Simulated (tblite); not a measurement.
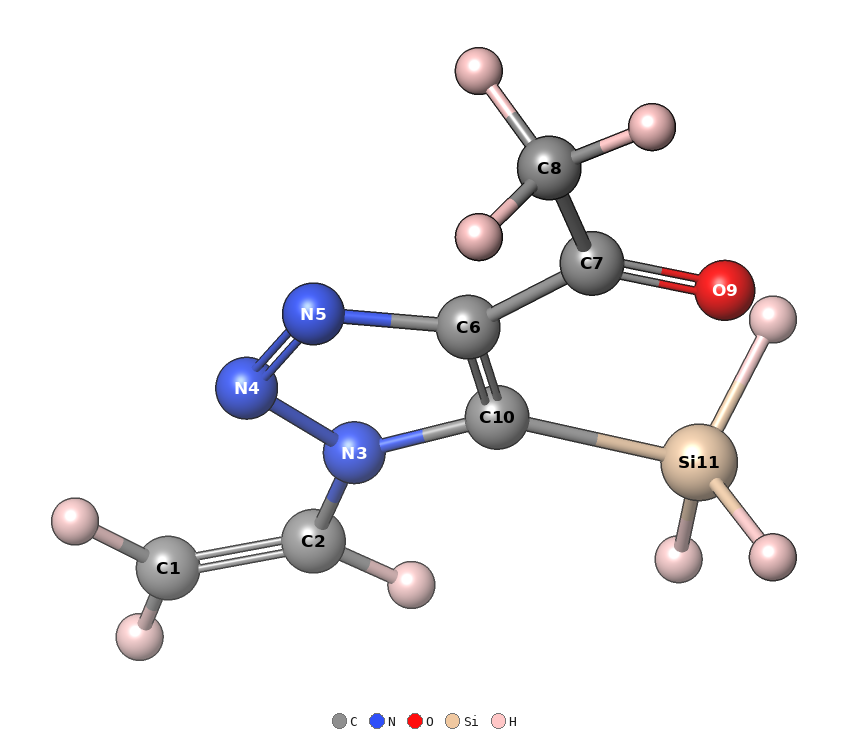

Atoms fade into the background with distance from the viewer. The geometry was computed by an optimisation with GFN2-xTB. A GFN2-xTB frequency run at this geometry shows a minimum.

What is the conformation of the ring N3–N4–N5–C6–C10?

It is planar. The Cremer–Pople amplitude Q is 0.00 Å.

Give the torsion angles round the ring, beginning with the bond from its second to its third atom.

0°, 0°, 0°, 0°, 0°.
